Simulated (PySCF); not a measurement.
# C₅H₇B: core binding energies at several levels of theory, part 3 of 4

PySCF 2.14.0. Atoms count from 0. The steps go on from the part before.

### Step 7. X-ray photoelectron lines: HF, X2C

What the job is given:

```
{"job": {"kind": "xps", "xc": "HF"}, "charge": 0, "multiplicity": 1}
B      1.997804    -0.980240    -0.458989
C      1.332272     0.350391    -0.211421
C      1.142049     1.665806    -0.128557
C     -0.014791     0.901925     0.105282
C     -1.289436     0.649395     0.395471
C     -1.895581    -0.717479     0.440985
H      1.717489    -1.596859    -1.459369
H      2.748952    -1.458640     0.356307
H      1.604658     2.635271    -0.306837
H     -1.928594     1.507866     0.629401
H     -2.681347    -0.850317    -0.323049
H     -1.135344    -1.495113     0.265627
H     -2.366820    -0.925348     1.417005
```

Method: delta-SCF UKS HF, pcX-2 on the ionised atom, pcseg-1 elsewhere, spin-free X2C.

The log of the run:

```text
ground state, core basis on atom 0 (B), 150 functions
  cycle   1  E = -217.91390444  |g| = 4.38e-01
  cycle   2  E = -217.98722821  |g| = 1.66e-01
  cycle   3  E = -217.99513942  |g| = 7.43e-02
  cycle   4  E = -217.99703408  |g| = 1.37e-02
  cycle   5  E = -217.99711069  |g| = 3.95e-03
  cycle   6  E = -217.99712440  |g| = 1.67e-03
  cycle   7  E = -217.99712702  |g| = 5.07e-04
  cycle   8  E = -217.99712734  |g| = 2.27e-04
  E(ground) = -217.99712734 Eh
hole in B 1s of atom 0
  cycle   1  E = -210.36186491  |g| = 1.14e+00
  cycle   2  E = -209.97598707  |g| = 1.16e+00
  cycle   3  E = -210.63054247  |g| = 4.59e-01
  cycle   4  E = -210.76516366  |g| = 8.76e-02
  cycle   5  E = -210.77531490  |g| = 4.41e-02
  cycle   6  E = -210.78258856  |g| = 4.55e-02
  cycle   7  E = -210.78706419  |g| = 5.05e-02
  cycle   8  E = -210.77685473  |g| = 3.46e-02
  cycle   9  E = -210.77307446  |g| = 2.03e-02
  cycle  10  E = -210.77310743  |g| = 9.77e-03
  cycle  11  E = -210.77323706  |g| = 6.29e-03
  cycle  12  E = -210.77342938  |g| = 4.83e-03
  cycle  13  E = -210.77356352  |g| = 4.33e-03
  cycle  14  E = -210.77370467  |g| = 4.04e-03
  cycle  15  E = -210.77394542  |g| = 3.21e-03
  cycle  16  E = -210.77423477  |g| = 2.16e-03
  cycle  17  E = -210.77427790  |g| = 1.61e-03
  cycle  18  E = -210.77431476  |g| = 1.05e-03
  cycle  19  E = -210.77433372  |g| = 7.35e-04
  cycle  20  E = -210.77433859  |g| = 4.74e-04
  E(ion) = -210.77433859 Eh   <S^2> = 0.9302   hole on atom = 1.000   binding energy = 196.542 eV
ground state, core basis on atom 1 (C), 150 functions
  cycle   1  E = -218.00981006  |g| = 3.09e-02
  cycle   2  E = -218.00994003  |g| = 6.33e-03
  cycle   3  E = -218.00994973  |g| = 3.46e-03
  cycle   4  E = -218.00995304  |g| = 6.16e-04
  cycle   5  E = -218.00995327  |g| = 1.88e-04
  E(ground) = -218.00995327 Eh
hole in C 1s of atom 1
  cycle   1  E = -206.74606459  |g| = 1.50e+00
  cycle   2  E = -206.94993701  |g| = 1.04e+00
  cycle   3  E = -207.31922480  |g| = 1.71e-01
  cycle   4  E = -207.33428184  |g| = 4.71e-02
  cycle   5  E = -207.33639191  |g| = 2.64e-02
  cycle   6  E = -207.33858163  |g| = 2.18e-02
  cycle   7  E = -207.34063669  |g| = 2.04e-02
  cycle   8  E = -207.34248262  |g| = 2.02e-02
  cycle   9  E = -207.34472375  |g| = 1.94e-02
  cycle  10  E = -207.34945721  |g| = 1.40e-02
  cycle  11  E = -207.35082291  |g| = 9.48e-03
  cycle  12  E = -207.35143416  |g| = 4.51e-03
  cycle  13  E = -207.35142675  |g| = 3.87e-03
  cycle  14  E = -207.35151902  |g| = 1.73e-03
  cycle  15  E = -207.35153551  |g| = 8.16e-04
  cycle  16  E = -207.35153921  |g| = 2.75e-04
  E(ion) = -207.35153921 Eh   <S^2> = 1.3776   hole on atom = 1.000   binding energy = 290.030 eV
ground state, core basis on atom 2 (C), 150 functions
  cycle   1  E = -218.00950839  |g| = 2.90e-02
  cycle   2  E = -218.00961183  |g| = 8.29e-03
  cycle   3  E = -218.00962588  |g| = 4.28e-03
  cycle   4  E = -218.00963052  |g| = 4.12e-04
  E(ground) = -218.00963052 Eh
hole in C 1s of atom 2
  cycle   1  E = -206.72743694  |g| = 1.50e+00
  cycle   2  E = -206.98349573  |g| = 9.73e-01
  cycle   3  E = -207.30315824  |g| = 1.54e-01
  cycle   4  E = -207.31541518  |g| = 4.50e-02
  cycle   5  E = -207.31714769  |g| = 2.39e-02
  cycle   6  E = -207.31867318  |g| = 1.70e-02
  cycle   7  E = -207.31973873  |g| = 1.36e-02
  cycle   8  E = -207.32074974  |g| = 1.19e-02
  cycle   9  E = -207.32192224  |g| = 9.88e-03
  cycle  10  E = -207.32305012  |g| = 8.02e-03
  cycle  11  E = -207.32365313  |g| = 6.50e-03
  cycle  12  E = -207.32403881  |g| = 4.42e-03
  cycle  13  E = -207.32427506  |g| = 1.86e-03
  cycle  14  E = -207.32427154  |g| = 1.58e-03
  cycle  15  E = -207.32429543  |g| = 4.05e-04
  cycle  16  E = -207.32429604  |g| = 1.71e-04
  E(ion) = -207.32429604 Eh   <S^2> = 1.1529   hole on atom = 1.000   binding energy = 290.763 eV
ground state, core basis on atom 3 (C), 150 functions
  cycle   1  E = -218.01139082  |g| = 3.09e-02
  cycle   2  E = -218.01151485  |g| = 7.88e-03
  cycle   3  E = -218.01152819  |g| = 3.76e-03
  cycle   4  E = -218.01153166  |g| = 4.01e-04
  E(ground) = -218.01153166 Eh
hole in C 1s of atom 3
  cycle   1  E = -206.73807063  |g| = 1.51e+00
  cycle   2  E = -206.98700817  |g| = 9.91e-01
  cycle   3  E = -207.31352031  |g| = 1.42e-01
  cycle   4  E = -207.32399517  |g| = 4.12e-02
  cycle   5  E = -207.32575690  |g| = 2.63e-02
  cycle   6  E = -207.32753867  |g| = 2.18e-02
  cycle   7  E = -207.32961926  |g| = 1.95e-02
  cycle   8  E = -207.33193624  |g| = 1.74e-02
  cycle   9  E = -207.33577443  |g| = 6.64e-03
  cycle  10  E = -207.33573125  |g| = 5.47e-03
  cycle  11  E = -207.33592327  |g| = 2.61e-03
  cycle  12  E = -207.33593086  |g| = 2.69e-03
  cycle  13  E = -207.33595594  |g| = 2.38e-03
  cycle  14  E = -207.33599287  |g| = 2.34e-03
  cycle  15  E = -207.33606294  |g| = 2.25e-03
  cycle  16  E = -207.33622959  |g| = 1.82e-03
  cycle  17  E = -207.33637065  |g| = 1.26e-03
  cycle  18  E = -207.33634264  |g| = 1.49e-03
  cycle  19  E = -207.33637820  |g| = 3.56e-04
  cycle  20  E = -207.33637775  |g| = 2.36e-04
  E(ion) = -207.33637775 Eh   <S^2> = 1.2253   hole on atom = 1.000   binding energy = 290.486 eV
ground state, core basis on atom 4 (C), 150 functions
  cycle   1  E = -218.00863125  |g| = 2.87e-02
  cycle   2  E = -218.00872642  |g| = 9.08e-03
  cycle   3  E = -218.00874319  |g| = 4.06e-03
  cycle   4  E = -218.00874753  |g| = 4.21e-04
  E(ground) = -218.00874753 Eh
hole in C 1s of atom 4
  cycle   1  E = -206.80325804  |g| = 1.50e+00
  cycle   2  E = -207.10361482  |g| = 8.99e-01
  cycle   3  E = -207.38025568  |g| = 1.32e-01
  cycle   4  E = -207.38912752  |g| = 3.48e-02
  cycle   5  E = -207.39019716  |g| = 1.85e-02
  cycle   6  E = -207.39085017  |g| = 9.77e-03
  cycle   7  E = -207.39107803  |g| = 5.62e-03
  cycle   8  E = -207.39117816  |g| = 3.18e-03
  cycle   9  E = -207.39121499  |g| = 1.04e-03
  cycle  10  E = -207.39121884  |g| = 4.51e-04
  E(ion) = -207.39121884 Eh   <S^2> = 0.8038   hole on atom = 1.000   binding energy = 288.918 eV
ground state, core basis on atom 5 (C), 150 functions
  cycle   1  E = -218.00449411  |g| = 2.38e-02
  cycle   2  E = -218.00454606  |g| = 4.55e-03
  cycle   3  E = -218.00455098  |g| = 2.25e-03
  cycle   4  E = -218.00455234  |g| = 3.70e-04
  E(ground) = -218.00455234 Eh
hole in C 1s of atom 5
  cycle   1  E = -206.78618949  |g| = 1.49e+00
  cycle   2  E = -207.14670884  |g| = 7.49e-01
  cycle   3  E = -207.33217953  |g| = 1.06e-01
  cycle   4  E = -207.33712649  |g| = 2.77e-02
  cycle   5  E = -207.33772912  |g| = 1.62e-02
  cycle   6  E = -207.33821551  |g| = 8.62e-03
  cycle   7  E = -207.33841411  |g| = 3.00e-03
  cycle   8  E = -207.33843485  |g| = 1.60e-03
  cycle   9  E = -207.33844075  |g| = 9.56e-04
  cycle  10  E = -207.33844421  |g| = 7.34e-04
  cycle  11  E = -207.33844746  |g| = 5.21e-04
  cycle  12  E = -207.33844983  |g| = 2.50e-04
  E(ion) = -207.33844983 Eh   <S^2> = 0.7880   hole on atom = 1.000   binding energy = 290.239 eV
```

Wall time 33 s (1 thread of Arm Neoverse V1, shared host); peak memory 0.57 GiB.

The holes in one table. −ε is the ground-state orbital energy:

```tsv
hole	stands for	environment	ΔSCF (eV)	−ε (eV)	⟨S²⟩
B1s on B0	B0	boron bonded to C, 2 H	196.54 (doubtful)	207.8	0.930
C1s on C1	C1	fully substituted alkene carbon	290.03 (doubtful)	306.5	1.378
C1s on C2	C2	alkene CH	290.76 (doubtful)	307.0	1.153
C1s on C3	C3	fully substituted alkene carbon	290.49 (doubtful)	306.8	1.225
C1s on C4	C4	alkene CH	288.92	304.9	0.804
C1s on C5	C5	allylic methyl carbon	290.24	305.3	0.788
```

Doubtful: the ion did not converge, its hole moved, or its ⟨S²⟩ is well above 0.75.

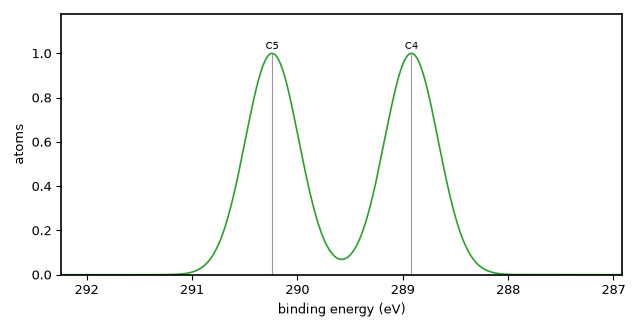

The C1s photoelectron lines, weighted by the number of atoms. Only 2 of the 5 C atoms are covered by sound results. Lines are broadened to a width of 0.60 eV (Gaussian).

### Step 8. Core holes by ΔSCF: SCAN, X2C

The job, as its differences from that of step 7:

```diff
@@ -1,2 +1,2 @@
-{"job": {"kind": "xps", "xc": "HF"}, "charge": 0, "multiplicity": 1}
+{"job": {"kind": "xps", "basis": "pcX-1"}, "charge": 0, "multiplicity": 1}
 B      1.997804    -0.980240    -0.458989
```

Method: delta-SCF UKS SCAN, pcX-1 on the ionised atom, pcseg-1 elsewhere, spin-free X2C.

The log of the run:

```text
ground state, core basis on atom 0 (B), 129 functions
  cycle   1  E = -219.30476442  |g| = 4.48e-01
  cycle   2  E = -219.21856868  |g| = 6.77e-01
  cycle   3  E = -219.35842293  |g| = 1.51e-01
  cycle   4  E = -219.36530443  |g| = 5.33e-02
  cycle   5  E = -219.36593586  |g| = 2.67e-02
  cycle   6  E = -219.36610255  |g| = 8.31e-03
  cycle   7  E = -219.36611890  |g| = 3.23e-03
  cycle   8  E = -219.36612173  |g| = 1.37e-03
  cycle   9  E = -219.36612268  |g| = 3.62e-04
  E(ground) = -219.37850431 Eh
hole in B 1s of atom 0
  cycle   1  E = -211.73694536  |g| = 1.15e+00
  cycle   2  E = -210.01728723  |g| = 1.96e+00
  cycle   3  E = -211.82682598  |g| = 6.82e-01
  cycle   4  E = -211.62709785  |g| = 7.98e-01
  cycle   5  E = -212.10863688  |g| = 2.84e-01
  cycle   6  E = -212.15387105  |g| = 2.53e-01
  cycle   7  E = -212.19534377  |g| = 1.44e-01
  cycle   8  E = -212.20394708  |g| = 1.05e-01
  cycle   9  E = -212.21109027  |g| = 5.08e-02
  cycle  10  E = -212.21296372  |g| = 1.75e-02
  cycle  11  E = -212.21316621  |g| = 8.05e-03
  cycle  12  E = -212.21321716  |g| = 2.51e-03
  cycle  13  E = -212.21322376  |g| = 2.32e-03
  cycle  14  E = -212.21322729  |g| = 1.61e-03
  cycle  15  E = -212.21322956  |g| = 4.35e-04
  E(ion) = -212.22428360 Eh   <S^2> = 1.7183   hole on atom = 1.000   binding energy = 194.676 eV
ground state, core basis on atom 1 (C), 129 functions
  cycle   1  E = -219.36877133  |g| = 3.38e-02
  cycle   2  E = -219.36808723  |g| = 6.00e-02
  cycle   3  E = -219.36895455  |g| = 1.16e-02
  cycle   4  E = -219.36898915  |g| = 5.28e-03
  cycle   5  E = -219.36899902  |g| = 9.39e-04
  cycle   6  E = -219.36900032  |g| = 2.98e-04
  E(ground) = -219.38046193 Eh
hole in C 1s of atom 1
  cycle   1  E = -208.09418156  |g| = 1.51e+00
  cycle   2  E = -206.49413577  |g| = 2.22e+00
  cycle   3  E = -208.39548567  |g| = 7.10e-01
  cycle   4  E = -208.46810655  |g| = 5.62e-01
  cycle   5  E = -208.67821272  |g| = 1.31e-01
  cycle   6  E = -208.68685076  |g| = 6.73e-02
  cycle   7  E = -208.68931900  |g| = 2.25e-02
  cycle   8  E = -208.68989473  |g| = 1.14e-02
  cycle   9  E = -208.69030548  |g| = 9.35e-03
  cycle  10  E = -208.69069895  |g| = 8.09e-03
  cycle  11  E = -208.69089156  |g| = 5.08e-03
  cycle  12  E = -208.69095565  |g| = 4.67e-03
  cycle  13  E = -208.69097752  |g| = 1.68e-03
  cycle  14  E = -208.69098352  |g| = 6.70e-04
  cycle  15  E = -208.69098423  |g| = 2.45e-04
  E(ion) = -208.70046119 Eh   <S^2> = 1.0077   hole on atom = 1.000   binding energy = 290.618 eV
ground state, core basis on atom 2 (C), 129 functions
  cycle   1  E = -219.36877636  |g| = 5.55e-02
  cycle   2  E = -219.36552575  |g| = 1.22e-01
  cycle   3  E = -219.36948123  |g| = 9.14e-03
  cycle   4  E = -219.36950314  |g| = 5.55e-03
  cycle   5  E = -219.36951255  |g| = 1.62e-03
  cycle   6  E = -219.36951315  |g| = 3.86e-04
  E(ground) = -219.38050359 Eh
hole in C 1s of atom 2
  cycle   1  E = -208.07960603  |g| = 1.51e+00
  cycle   2  E = -206.69912165  |g| = 2.13e+00
  cycle   3  E = -208.45350024  |g| = 6.17e-01
  cycle   4  E = -208.53795070  |g| = 4.68e-01
  cycle   5  E = -208.66577670  |g| = 1.15e-01
  cycle   6  E = -208.67219212  |g| = 3.41e-02
  cycle   7  E = -208.67286256  |g| = 1.37e-02
  cycle   8  E = -208.67305397  |g| = 7.00e-03
  cycle   9  E = -208.67319958  |g| = 4.99e-03
  cycle  10  E = -208.67331462  |g| = 3.69e-03
  cycle  11  E = -208.67336019  |g| = 2.80e-03
  cycle  12  E = -208.67338347  |g| = 1.40e-03
  cycle  13  E = -208.67338877  |g| = 8.45e-04
  cycle  14  E = -208.67339040  |g| = 4.11e-04
  E(ion) = -208.68351154 Eh   <S^2> = 0.8795   hole on atom = 1.000   binding energy = 291.080 eV
ground state, core basis on atom 3 (C), 129 functions
  cycle   1  E = -219.36885612  |g| = 4.30e-02
  cycle   2  E = -219.36772962  |g| = 7.70e-02
  cycle   3  E = -219.36921784  |g| = 1.26e-02
  cycle   4  E = -219.36925019  |g| = 6.97e-03
  cycle   5  E = -219.36926400  |g| = 1.60e-03
  cycle   6  E = -219.36926492  |g| = 3.40e-04
  E(ground) = -219.38013007 Eh
hole in C 1s of atom 3
  cycle   1  E = -208.09250574  |g| = 1.52e+00
  cycle   2  E = -206.93635772  |g| = 2.10e+00
  cycle   3  E = -208.56747934  |g| = 4.83e-01
  cycle   4  E = -208.60169861  |g| = 3.77e-01
  cycle   5  E = -208.67279313  |g| = 1.36e-01
  cycle   6  E = -208.68280096  |g| = 2.70e-02
  cycle   7  E = -208.68334244  |g| = 1.34e-02
  cycle   8  E = -208.68357872  |g| = 1.23e-02
  cycle   9  E = -208.68378109  |g| = 6.54e-03
  cycle  10  E = -208.68390413  |g| = 3.33e-03
  cycle  11  E = -208.68392926  |g| = 1.65e-03
  cycle  12  E = -208.68393766  |g| = 9.84e-04
  cycle  13  E = -208.68393987  |g| = 7.63e-04
  cycle  14  E = -208.68394387  |g| = 5.44e-04
  cycle  15  E = -208.68394615  |g| = 2.90e-04
  E(ion) = -208.69338619 Eh   <S^2> = 0.8443   hole on atom = 1.000   binding energy = 290.801 eV
ground state, core basis on atom 4 (C), 129 functions
  cycle   1  E = -219.36920603  |g| = 5.05e-02
  cycle   2  E = -219.36696628  |g| = 1.03e-01
  cycle   3  E = -219.36978552  |g| = 8.89e-03
  cycle   4  E = -219.36980196  |g| = 4.78e-03
  cycle   5  E = -219.36980967  |g| = 1.34e-03
  cycle   6  E = -219.36980891  |g| = 4.35e-04
  E(ground) = -219.38043383 Eh
hole in C 1s of atom 4
  cycle   1  E = -208.14633604  |g| = 1.52e+00
  cycle   2  E = -207.15580061  |g| = 1.98e+00
  cycle   3  E = -208.60323540  |g| = 4.97e-01
  cycle   4  E = -208.67670389  |g| = 3.19e-01
  cycle   5  E = -208.73105328  |g| = 7.43e-02
  cycle   6  E = -208.73295048  |g| = 2.94e-02
  cycle   7  E = -208.73344947  |g| = 7.20e-03
  cycle   8  E = -208.73347760  |g| = 4.83e-03
  cycle   9  E = -208.73349329  |g| = 1.90e-03
  cycle  10  E = -208.73349611  |g| = 8.70e-04
  cycle  11  E = -208.73349706  |g| = 4.20e-04
  E(ion) = -208.74364452 Eh   <S^2> = 0.7746   hole on atom = 1.000   binding energy = 289.442 eV
ground state, core basis on atom 5 (C), 129 functions
  cycle   1  E = -219.36823587  |g| = 4.01e-02
  cycle   2  E = -219.36771893  |g| = 5.80e-02
  cycle   3  E = -219.36854268  |g| = 1.33e-02
  cycle   4  E = -219.36858559  |g| = 5.54e-03
  cycle   5  E = -219.36859516  |g| = 8.81e-04
  cycle   6  E = -219.36859420  |g| = 3.92e-04
  E(ground) = -219.37889933 Eh
hole in C 1s of atom 5
  cycle   1  E = -208.13783209  |g| = 1.50e+00
  cycle   2  E = -207.51799139  |g| = 1.75e+00
  cycle   3  E = -208.60974580  |g| = 4.14e-01
  cycle   4  E = -208.63554637  |g| = 3.22e-01
  cycle   5  E = -208.69500778  |g| = 3.99e-02
  cycle   6  E = -208.69567869  |g| = 1.13e-02
  cycle   7  E = -208.69574084  |g| = 6.36e-03
  cycle   8  E = -208.69576458  |g| = 2.32e-03
  cycle   9  E = -208.69576917  |g| = 1.15e-03
  cycle  10  E = -208.69577060  |g| = 8.78e-04
  cycle  11  E = -208.69577125  |g| = 5.05e-04
  cycle  12  E = -208.69577121  |g| = 2.41e-04
  E(ion) = -208.70555902 Eh   <S^2> = 0.7680   hole on atom = 1.000   binding energy = 290.436 eV
```

Run time: 40 s. Hardware: 1 thread of Arm Neoverse V1, shared host; peak memory 0.57 GiB.

Binding energies by hole, beside the orbital energy of the ground state; the difference holds orbital relaxation and, for a density functional, its self-interaction error:

```tsv
hole	stands for	environment	ΔSCF (eV)	−ε (eV)	⟨S²⟩
B1s on B0	B0	boron bonded to C, 2 H	194.68 (doubtful)	180.7	1.718
C1s on C1	C1	fully substituted alkene carbon	290.62 (doubtful)	274.4	1.008
C1s on C2	C2	alkene CH	291.08 (doubtful)	274.8	0.880
C1s on C3	C3	fully substituted alkene carbon	290.80	274.5	0.844
C1s on C4	C4	alkene CH	289.44	273.0	0.775
C1s on C5	C5	allylic methyl carbon	290.44	273.2	0.768
```

Doubtful: the ion did not converge, its hole moved, or its ⟨S²⟩ is well above 0.75.

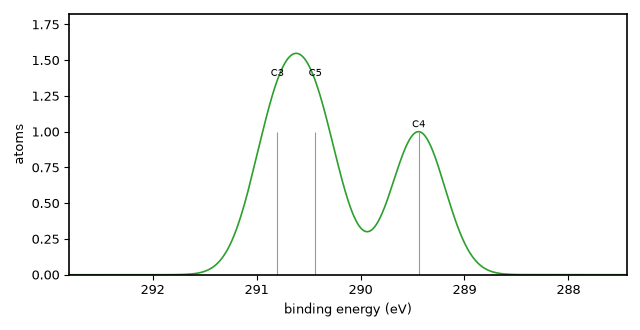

The C1s photoelectron lines, weighted by the number of atoms. Only 3 of the 5 C atoms are covered by sound results. Lines are broadened to a width of 0.60 eV (Gaussian).

(Part 3 of 4 ends here.)
